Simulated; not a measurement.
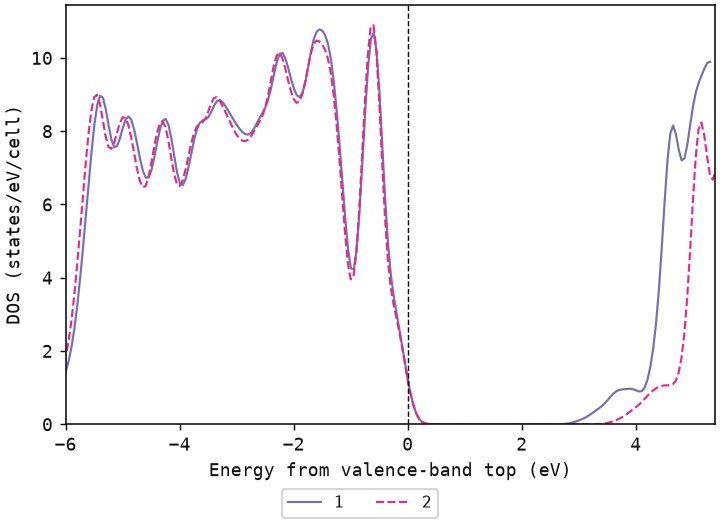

Total densities of states of Hf₃SiO₈, space group Pmm2, 12 atoms in the cell, tetragonal host type, by two methods on the same cell. The curves are built from the levels of the k mesh with Gaussians 0.3 eV wide, which also blur the band edges. Each is counted from its own valence-band top.

> Which curve is which? The methods: r2SCAN, PBE.

1 is PBE; 2 is r2SCAN. PBE gives a gap of 2.97 eV and r2SCAN gives a gap of 3.61 eV.

Settings. PBE: DFT, PBE, plane waves, PAW, no spin polarisation, 8×4×6 k mesh, 420 eV cutoff. r2SCAN: DFT, r2SCAN, plane waves, PAW, no spin polarisation, 8×4×6 k mesh, 500 eV cutoff.

Spin-orbit coupling is left out, which matters for Hf.

Of two timed runs behind this (inputs of 12 atoms), the shorter took 6.8 s of wall time and the longer 7.3 s, on one NVIDIA H100 GPU, with 2 threads of AMD EPYC 7R13 (Zen 3). The machines were shared with other jobs. The program was a development build.
